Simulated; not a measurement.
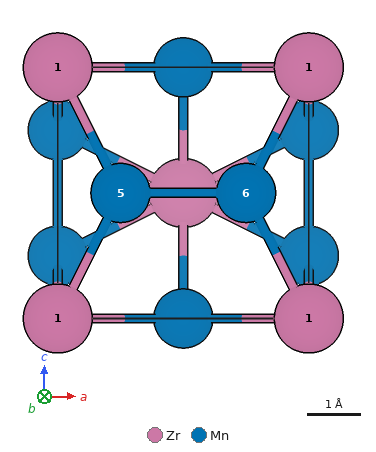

This is the input geometry for a relaxation of solid ZrMn₃ (built on the A15 type). A ball-and-stick model of the cell of the calculation, seen along the b axis.

Case: A15 type (Pm-3n, No. 223).

Method: DFT PBE, scalar-relativistic, plane waves, PAW.

Input
```yaml
crystal:
  lattice:
    - [4.8131160639, 0.0, 0.0]
    - [0.0, 4.8131160639, 0.0]
    - [0.0, 0.0, 4.8131160639]
  atoms:
    - { symbol: Zr, position: [0.0, 0.0, 0.0], spin: -0.11 }
    - { symbol: Zr, position: [0.5, 0.5, 0.5], spin: -0.11 }
    - { symbol: Mn, position: [0.0, 0.5, 0.25], spin: 1.16 }
    - { symbol: Mn, position: [0.0, 0.5, 0.75], spin: 1.16 }
    - { symbol: Mn, position: [0.25, 0.0, 0.5], spin: 1.16 }
    - { symbol: Mn, position: [0.75, 0.0, 0.5], spin: 1.16 }
    - { symbol: Mn, position: [0.5, 0.75, 0.0], spin: 1.16 }
    - { symbol: Mn, position: [0.5, 0.25, 0.0], spin: 1.16 }
basis:
  ecutwfc: 420
kpoints:
  mp_grid: { grid: [8, 8, 8] }
hamiltonian:
  xc: pbe
scf:
  occupations: { method: gaussian, width: 0.1 }
output:
  forces: true
  stress: true
  eigenvalues: true
  populations: true
magnetization:
  spin_polarized: true
relax:
  adjacent_minimum: "off"
  f_tol: 0.01
  max_steps: 80
  cell: { stress_tol: 0.05 }
```

Run as
```bash
dft run input.yaml --threads 1 --pin off --max-ram 2560MiB --backend cpu --events-out ev --progress --plain --runs-dir out
```

Q: What does the optimiser find from here?

A: No atom moves by more than 0.005 Å relative to the cell. The drawn cell changes as follows: a = b = c 4.813 → 4.993 Å (+3.7 %); the volume changes by +11.6 %. Near-neighbour distances that change, for instance: Zr1–Mn3 2.691 → 2.791 Å, Mn3–Mn4 2.407 → 2.496 Å. The space group stays Pm-3n (No. 223). Over 5 accepted moves (8 points after the start) the energy falls by 11.5 meV per atom. All forces vanish by symmetry, so only the cell relaxes. Pressure: 1.18 GPa at the start and 0.00 GPa at the end. The line search rejected the trial step at point 3 of the run. The SCF was repeated twice at an unchanged geometry on a basis and grid sized afresh for the cell, which shifted the energy by 0.6 meV per atom at most. The run may lie on a higher electronic state than the lowest, so the end point isn't shown to be the ground-state structure. The run took 12 min on 1 thread of Arm Neoverse V1 (shared host), peak memory 0.75 GiB.

The structure at the end:

```
CELL_PARAMETERS angstrom
4.99291 0.00000 0.00000
0.00000 4.99291 0.00000
0.00000 0.00000 4.99291
ATOMIC_POSITIONS crystal
Zr 0.00000 0.00000 0.00000
Zr 0.50000 0.50000 0.50000
Mn 0.00000 0.50000 0.25000
Mn 0.00000 0.50000 0.75000
Mn 0.25000 0.00000 0.50000
Mn 0.75000 0.00000 0.50000
Mn 0.50000 0.75000 0.00000
Mn 0.50000 0.25000 0.00000
```

The end point in the same view:

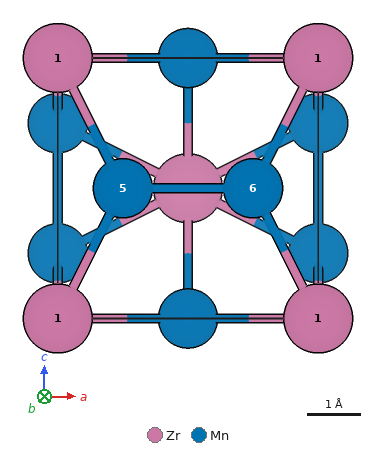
